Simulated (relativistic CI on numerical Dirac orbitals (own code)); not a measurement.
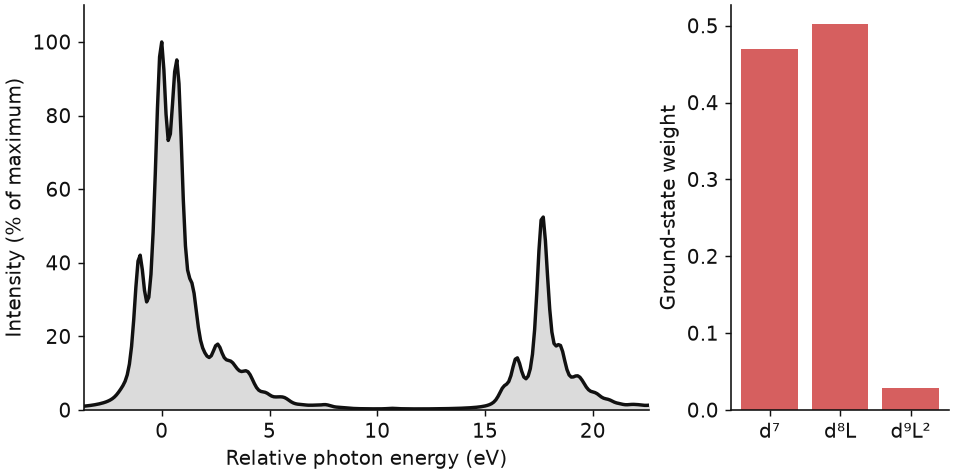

L₂,₃ X-ray absorption of nominal Ni³⁺ (d⁷) with Δ = 0.8, U_dd = 7.7, U_pd = 8.6, 10Dq = 1.55 (ligand 0.7), V(eg) = 1.65, V(t2g) = −0.76 eV, final-state hopping scaled by 0.9. Charge-transfer multiplet model of a cubic metal–ligand cluster, up to 2 ligand holes (L), atomic integrals computed for Dirac–Coulomb–Breit ions and scaled by 0.8, 300 K, Voigt broadening (Lorentzian 0.4 eV, Gaussian 0.3 eV). Energies are counted from the highest peak in the lower part of the range.

**Describe the spectrum and the ground state.**

The main maxima lie at −1.0 eV (42), 0.0 eV (100), 0.7 eV (95), 2.6 eV (18), 16.5 eV (14) and 17.7 eV (52), heights in % of the largest. The features below about 12 eV belong to the L₃ edge, those above mostly to the L₂ edge. The ground state is 47 % d⁷, 50 % d⁸L and 3 % d⁹L², with 7.56 d electrons and S = 0.59.
